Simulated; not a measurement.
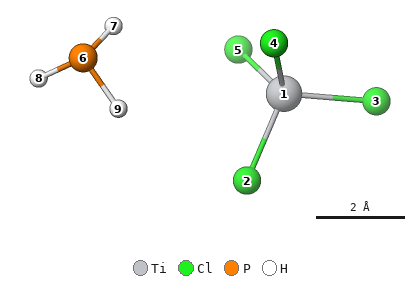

Fig. 1: The starting structure (ball-and-stick view, seen at a tilt; atoms are numbered from 1 in the order of the input). Sticks mark near contacts.

**Nudged elastic band, with input and output: TiPH3Cl4 (part 1 of 2)**

The run: nudged elastic band of TiPH3Cl4. Method and program: RHF/def2-SVP.

The run did not end well. One setting was made poor on purpose. It belongs to a series of runs on one base structure; here: band between the two ends.

Input
```yaml
crystal:
  periodic: [false, false, false]
  atoms:
    - { symbol: Ti, position_ang: [0.775097, -0.044058, -0.22083] }
    - { symbol: Cl, position_ang: [1.04495, -0.030574, 1.931766] }
    - { symbol: Cl, position_ang: [2.699668, 0.178219, -1.192795] }
    - { symbol: Cl, position_ang: [-0.520666, 1.597493, -0.79488] }
    - { symbol: Cl, position_ang: [-0.130242, -1.920126, -0.824902] }
    - { symbol: P, position_ang: [-3.839775, 0.150097, 1.63393] }
    - { symbol: H, position_ang: [-3.379982, -0.574391, 0.511761] }
    - { symbol: H, position_ang: [-4.172276, -0.990741, 2.397959] }
    - { symbol: H, position_ang: [-2.560275, 0.321982, 2.207391] }
basis:
  gaussian: { orbitals: def2-SVP }
hamiltonian:
  xc: hf
neb:
  order_check: false
  images: 1
  f_tol: 0.03
  max_iterations: 60
  climbing: true
  final_atoms:
    - { symbol: Ti, position_ang: [-0.75507214, 0.11261151, -0.67343435] }
    - { symbol: Cl, position_ang: [-0.11948613, -1.08494274, 3.81073373] }
    - { symbol: Cl, position_ang: [0.6987913, 1.19738186, 0.58885981] }
    - { symbol: Cl, position_ang: [-1.29428237, 1.01202884, -2.59645317] }
    - { symbol: Cl, position_ang: [-0.52683069, -2.0696281, -0.69599207] }
    - { symbol: P, position_ang: [-2.79476642, 0.55721074, 0.58299583] }
    - { symbol: H, position_ang: [-3.50293601, -0.45763417, -0.10169163] }
    - { symbol: H, position_ang: [-2.37385146, -0.26025076, 1.65674913] }
    - { symbol: H, position_ang: [0.58493292, -0.31887618, 3.07763272] }
  initial_path:
    images:
      - { positions_ang: [[0.775097, -0.044058, -0.22083], [1.04495, -0.030574, 1.931766], [2.699668, 0.178219, -1.192795], [-0.520666, 1.597493, -0.79488], [-0.130242, -1.920126, -0.824902], [-3.839775, 0.150097, 1.63393], [-3.379982, -0.574391, 0.511761], [-4.172276, -0.990741, 2.397959], [-2.560275, 0.321982, 2.207391]] }
      - { positions_ang: [[0.00615063, 0.00829747, 0.01312768], [-0.02935083, 0.0346818, 2.73276801], [2.25097979, 0.02937684, -0.74707779], [-1.12428207, 1.91993872, -0.80947867], [-1.07504429, -1.94735959, -0.7713177], [-2.58581503, -0.01656992, 0.83734753], [-3.33033294, -0.91940101, 0.03298129], [-2.6478381, -0.43082671, 2.19413576], [-1.54796817, 0.0097634, 2.16691389]] }
      - { positions_ang: [[-0.75507214, 0.11261151, -0.67343435], [-0.11948613, -1.08494274, 3.81073373], [0.6987913, 1.19738186, 0.58885981], [-1.29428237, 1.01202884, -2.59645317], [-0.52683069, -2.0696281, -0.69599207], [-2.79476642, 0.55721074, 0.58299583], [-3.50293601, -0.45763417, -0.10169163], [-2.37385146, -0.26025076, 1.65674913], [0.58493292, -0.31887618, 3.07763272]] }
```

Machine: 4 threads of Arm Neoverse V2, 24 GiB of memory available, shared host.

Launch command:
```bash
dft run input.yaml --threads 4 --pin off --max-ram 5120MiB --backend cpu --events-out ev --progress --plain --runs-dir out
```

Output
```
Engine: dft, aarch64-unknown-linux-gnu
Functional definition: HF
  exchange = exact_x
  correlation = 0
1427 factors; integrals over basis functions are off by at most 2.3e-4 eV
mean field evaluation 1: about -82396.9511 eV, gradient 4.4e1 eV
mean field evaluation 2: about -82397.0590 eV, gradient 4.4e1 eV
mean field evaluation 4: about -82404.3206 eV, gradient 9.5e0 eV
mean field evaluation 8: about -82404.6153 eV, gradient 1.9e-1 eV
mean field -82404.61584979 eV, -3028.3137766252 hartree, gradient 2.4e-5 eV, S^2 0.000000; 0 other end points of the search recorded, 0 dependent functions left out
the calculation of the forces begins
reference -82404.61584979 eV, -3028.3137766252 hartree; 54, 54 occupied and 82, 82 virtual orbitals, 1427 factors
1420 factors; integrals over basis functions are off by at most 5.1e-4 eV
mean field evaluation 16: about -82402.7940 eV, gradient 1.3e1 eV
mean field -82403.48148561 eV, -3028.2720895101 hartree, gradient 9.4e-6 eV, S^2 0.000000; 0 other end points of the search recorded, 0 dependent functions left out
the calculation of the forces begins
reference -82403.48148561 eV, -3028.2720895101 hartree; 54, 54 occupied and 82, 82 virtual orbitals, 1420 factors
NEB end point (image 0): max|allowed force component| = 1.445e-3 eV/Å (the criterion of neb.relax_end_points is 1.000e-2)
NEB end point (image 2): max|allowed force component| = 1.842e-2 eV/Å (the criterion of neb.relax_end_points is 1.000e-2)
1432 factors; integrals over basis functions are off by at most 1.3e-3 eV
mean field evaluation 32: about -82398.3529 eV, gradient 2.7e0 eV
mean field evaluation 64: about -82394.3270 eV, gradient 4.1e0 eV
mean field evaluation 96: about -82396.2993 eV, gradient 3.0e0 eV
mean field evaluation 128: about -82398.2722 eV, gradient 6.6e-1 eV
mean field -82398.51367079 eV, -3028.0895256831 hartree, gradient 7.9e-5 eV, S^2 0.000000; 1 other end points of the search recorded, 0 dependent functions left out
the calculation of the forces begins
reference -82398.51367079 eV, -3028.0895256831 hartree; 54, 54 occupied and 82, 82 virtual orbitals, 1432 factors
NEB iter   1: max|band force component| = 4.659e0 eV/Å  barrier→ = 6.1022 eV  barrier← = 4.9678 eV  Δτ_max = 0.1889 Å  (293 SCF iters)
these checks for a lower state are left out or cut short: starts, cluster_reference, orbital_swaps, neighbouring_geometries, increment
1432 factors; integrals over basis functions are off by at most 9.4e-4 eV
mean field -82399.88104208 eV, -3028.1397756511 hartree, gradient 1.4e-5 eV, S^2 0.000000; 0 other end points of the search recorded, 0 dependent functions left out
the calculation of the forces begins
reference -82399.88104208 eV, -3028.1397756511 hartree; 54, 54 occupied and 82, 82 virtual orbitals, 1432 factors
NEB iter   2: max|band force component| = 3.461e0 eV/Å  barrier→ = 4.7348 eV  barrier← = 3.6004 eV  Δτ_max = 0.2000 Å  (71 SCF iters)
[... from here on the SCF iterations and repeated set-up lines of each step are left out, up to the last step ...]
NEB iter   3: max|band force component| = 1.920e0 eV/Å  barrier→ = 3.7498 eV  barrier← = 2.6154 eV  Δτ_max = 0.1980 Å  (61 SCF iters)
NEB iter   4: max|band force component| = 1.083e0 eV/Å  barrier→ = 3.0458 eV  barrier← = 1.9114 eV  Δτ_max = 0.1921 Å  (59 SCF iters)
NEB iter   5: max|band force component| = 1.830e0 eV/Å  barrier→ = 2.6679 eV  barrier← = 1.5336 eV  Δτ_max = 0.0919 Å  (61 SCF iters)
NEB iter   6: max|band force component| = 6.292e-1 eV/Å  barrier→ = 2.4617 eV  barrier← = 1.3273 eV  Δτ_max = 0.1835 Å  (54 SCF iters)
NEB iter   7: max|band force component| = 2.998e-1 eV/Å  barrier→ = 2.2864 eV  barrier← = 1.1521 eV  CI = image 1  Δτ_max = 0.1972 Å  (55 SCF iters)
NEB iter   8: max|band force component| = 5.490e-1 eV/Å  barrier→ = 2.3361 eV  barrier← = 1.2018 eV  CI = image 1  Δτ_max = 0.0978 Å  (49 SCF iters)
NEB iter   9: max|band force component| = 8.799e-1 eV/Å  barrier→ = 2.3770 eV  barrier← = 1.2427 eV  CI = image 1  Δτ_max = 0.0978 Å  (54 SCF iters)
NEB iter  10: max|band force component| = 1.133e0 eV/Å  barrier→ = 2.3903 eV  barrier← = 1.2560 eV  CI = image 1  Δτ_max = 0.1891 Å  (51 SCF iters)
NEB iter  11: max|band force component| = 1.415e0 eV/Å  barrier→ = 2.3307 eV  barrier← = 1.1963 eV  CI = image 1  Δτ_max = 0.1991 Å  (52 SCF iters)
NEB iter  12: max|band force component| = 7.792e-1 eV/Å  barrier→ = 2.2407 eV  barrier← = 1.1063 eV  CI = image 1  Δτ_max = 0.1907 Å  (52 SCF iters)
NEB iter  13: max|band force component| = 9.270e-1 eV/Å  barrier→ = 2.1534 eV  barrier← = 1.0191 eV  CI = image 1  Δτ_max = 0.1961 Å  (52 SCF iters)
NEB iter  14: max|band force component| = 9.810e-1 eV/Å  barrier→ = 2.0520 eV  barrier← = 0.9177 eV  CI = image 1  Δτ_max = 0.1967 Å  (53 SCF iters)
NEB iter  15: max|band force component| = 1.139e0 eV/Å  barrier→ = 1.9714 eV  barrier← = 0.8371 eV  CI = image 1  Δτ_max = 0.1981 Å  (52 SCF iters)
NEB iter  16: max|band force component| = 1.433e0 eV/Å  barrier→ = 1.9217 eV  barrier← = 0.7873 eV  CI = image 1  Δτ_max = 0.1984 Å  (50 SCF iters)
NEB iter  17: max|band force component| = 1.591e0 eV/Å  barrier→ = 1.8578 eV  barrier← = 0.7235 eV  CI = image 1  Δτ_max = 0.1986 Å  (51 SCF iters)
NEB iter  18: max|band force component| = 1.879e0 eV/Å  barrier→ = 1.7958 eV  barrier← = 0.6614 eV  CI = image 1  Δτ_max = 0.1993 Å  (53 SCF iters)
NEB iter  19: max|band force component| = 2.012e0 eV/Å  barrier→ = 1.7126 eV  barrier← = 0.5782 eV  CI = image 1  Δτ_max = 0.2000 Å  (53 SCF iters)
NEB iter  20: max|band force component| = 2.089e0 eV/Å  barrier→ = 1.6450 eV  barrier← = 0.5106 eV  CI = image 1  Δτ_max = 0.2000 Å  (53 SCF iters)
NEB iter  21: max|band force component| = 2.205e0 eV/Å  barrier→ = 1.5969 eV  barrier← = 0.4626 eV  CI = image 1  Δτ_max = 0.1973 Å  (53 SCF iters)
NEB iter  22: max|band force component| = 2.461e0 eV/Å  barrier→ = 1.6063 eV  barrier← = 0.4720 eV  CI = image 1  Δτ_max = 0.2000 Å  (53 SCF iters)
NEB iter  23: max|band force component| = 2.577e0 eV/Å  barrier→ = 1.6431 eV  barrier← = 0.5088 eV  CI = image 1  Δτ_max = 0.2000 Å  (52 SCF iters)
NEB iter  24: max|band force component| = 2.525e0 eV/Å  barrier→ = 1.7028 eV  barrier← = 0.5685 eV  CI = image 1  Δτ_max = 0.1992 Å  (53 SCF iters)
NEB iter  25: max|band force component| = 2.210e0 eV/Å  barrier→ = 1.7646 eV  barrier← = 0.6303 eV  CI = image 1  Δτ_max = 0.1970 Å  (49 SCF iters)
NEB iter  26: max|band force component| = 1.681e0 eV/Å  barrier→ = 1.9276 eV  barrier← = 0.7933 eV  CI = image 1  Δτ_max = 0.1974 Å  (49 SCF iters)
NEB iter  27: max|band force component| = 1.261e0 eV/Å  barrier→ = 1.9418 eV  barrier← = 0.8074 eV  CI = image 1  Δτ_max = 0.1993 Å  (50 SCF iters)
NEB iter  28: max|band force component| = 1.328e0 eV/Å  barrier→ = 2.0317 eV  barrier← = 0.8973 eV  CI = image 1  Δτ_max = 0.1998 Å  (50 SCF iters)
NEB iter  29: max|band force component| = 1.597e0 eV/Å  barrier→ = 2.1254 eV  barrier← = 0.9910 eV  CI = image 1  Δτ_max = 0.1971 Å  (50 SCF iters)
NEB iter  30: max|band force component| = 1.702e0 eV/Å  barrier→ = 2.2431 eV  barrier← = 1.1087 eV  CI = image 1  Δτ_max = 0.1959 Å  (66 SCF iters)
NEB iter  31: max|band force component| = 1.977e0 eV/Å  barrier→ = 2.5109 eV  barrier← = 1.3766 eV  CI = image 1  Δτ_max = 0.1982 Å  (61 SCF iters)
NEB iter  32: max|band force component| = 2.105e0 eV/Å  barrier→ = 2.8688 eV  barrier← = 1.7344 eV  CI = image 1  Δτ_max = 0.2000 Å  (63 SCF iters)
NEB iter  33: max|band force component| = 1.810e0 eV/Å  barrier→ = 2.9921 eV  barrier← = 1.8578 eV  CI = image 1  Δτ_max = 0.2000 Å  (69 SCF iters)
NEB iter  34: max|band force component| = 1.560e0 eV/Å  barrier→ = 2.8143 eV  barrier← = 1.6799 eV  CI = image 1  Δτ_max = 0.2000 Å  (65 SCF iters)
NEB iter  35: max|band force component| = 1.598e0 eV/Å  barrier→ = 3.0199 eV  barrier← = 1.8856 eV  CI = image 1  Δτ_max = 0.2000 Å  (65 SCF iters)
NEB iter  36: max|band force component| = 1.937e0 eV/Å  barrier→ = 3.1757 eV  barrier← = 2.0413 eV  CI = image 1  Δτ_max = 0.1945 Å  (69 SCF iters)
NEB iter  37: max|band force component| = 1.871e0 eV/Å  barrier→ = 3.3897 eV  barrier← = 2.2554 eV  CI = image 1  Δτ_max = 0.1964 Å  (85 SCF iters)
NEB iter  38: max|band force component| = 1.996e0 eV/Å  barrier→ = 3.4568 eV  barrier← = 2.3224 eV  CI = image 1  Δτ_max = 0.1988 Å  (80 SCF iters)
NEB iter  39: max|band force component| = 1.980e0 eV/Å  barrier→ = 3.5686 eV  barrier← = 2.4342 eV  CI = image 1  Δτ_max = 0.2000 Å  (80 SCF iters)
NEB iter  40: max|band force component| = 2.042e0 eV/Å  barrier→ = 3.5472 eV  barrier← = 2.4128 eV  CI = image 1  Δτ_max = 0.1994 Å  (63 SCF iters)
NEB iter  41: max|band force component| = 1.987e0 eV/Å  barrier→ = 3.4447 eV  barrier← = 2.3104 eV  CI = image 1  Δτ_max = 0.2000 Å  (63 SCF iters)
NEB iter  42: max|band force component| = 2.017e0 eV/Å  barrier→ = 3.5941 eV  barrier← = 2.4597 eV  CI = image 1  Δτ_max = 0.1996 Å  (84 SCF iters)
NEB iter  43: max|band force component| = 2.320e0 eV/Å  barrier→ = 3.6445 eV  barrier← = 2.5101 eV  CI = image 1  Δτ_max = 0.1997 Å  (78 SCF iters)
NEB iter  44: max|band force component| = 2.615e0 eV/Å  barrier→ = 3.9173 eV  barrier← = 2.7829 eV  CI = image 1  Δτ_max = 0.1977 Å  (81 SCF iters)
NEB iter  45: max|band force component| = 2.498e0 eV/Å  barrier→ = 3.7835 eV  barrier← = 2.6491 eV  CI = image 1  Δτ_max = 0.1997 Å  (64 SCF iters)
NEB iter  46: max|band force component| = 2.497e0 eV/Å  barrier→ = 3.5326 eV  barrier← = 2.3982 eV  CI = image 1  Δτ_max = 0.1219 Å  (67 SCF iters)
NEB iter  47: max|band force component| = 2.357e0 eV/Å  barrier→ = 3.3923 eV  barrier← = 2.2580 eV  CI = image 1  Δτ_max = 0.1998 Å  (68 SCF iters)
NEB iter  48: max|band force component| = 2.251e0 eV/Å  barrier→ = 3.0901 eV  barrier← = 1.9558 eV  CI = image 1  Δτ_max = 0.1991 Å  (82 SCF iters)
NEB iter  49: max|band force component| = 2.176e0 eV/Å  barrier→ = 3.0598 eV  barrier← = 1.9254 eV  CI = image 1  Δτ_max = 0.2000 Å  (80 SCF iters)
NEB iter  50: max|band force component| = 2.246e0 eV/Å  barrier→ = 3.1761 eV  barrier← = 2.0417 eV  CI = image 1  Δτ_max = 0.1928 Å  (63 SCF iters)
NEB iter  51: max|band force component| = 1.998e0 eV/Å  barrier→ = 3.6822 eV  barrier← = 2.5478 eV  CI = image 1  Δτ_max = 0.1978 Å  (83 SCF iters)
NEB iter  52: max|band force component| = 1.958e0 eV/Å  barrier→ = 2.9648 eV  barrier← = 1.8304 eV  CI = image 1  Δτ_max = 0.1990 Å  (65 SCF iters)
NEB iter  53: max|band force component| = 2.088e0 eV/Å  barrier→ = 3.1729 eV  barrier← = 2.0385 eV  CI = image 1  Δτ_max = 0.1982 Å  (65 SCF iters)
NEB iter  54: max|band force component| = 2.189e0 eV/Å  barrier→ = 3.5885 eV  barrier← = 2.4542 eV  CI = image 1  Δτ_max = 0.1971 Å  (64 SCF iters)
NEB iter  55: max|band force component| = 2.155e0 eV/Å  barrier→ = 4.0276 eV  barrier← = 2.8932 eV  CI = image 1  Δτ_max = 0.1601 Å  (85 SCF iters)
```

Time and hardware: the run behind this (9 atoms in its input) lasted 2.3 min of wall time on 4 threads of Arm Neoverse V2. The machine was shared, so the time is rough. The program was a development build.
